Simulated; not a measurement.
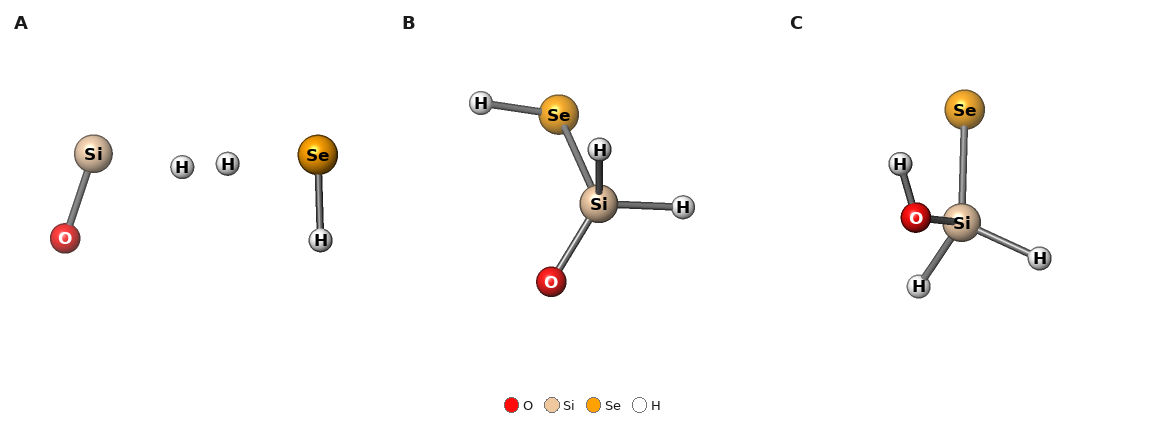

3 stationary structures of one formula. State: charge −1, singlet. Geometries: PBE-D4/def2-SVPD. Electronic energies: PBE-D4/def2-SVPD, without zero-point energy. No frequency run is at hand to confirm each as a minimum.

Question: Rank them by energy, lowest first.

Answer: C is lowest (Cs); B lies 92.2 kJ/mol above it (C1), A lies 260.4 kJ/mol above it.

Run times: 3 timed runs behind this (inputs of 6 atoms) took 22 to 65 s of wall time each, on 2 threads of Arm Neoverse V1. The hosts were shared, so the times are rough. The program was a development build.
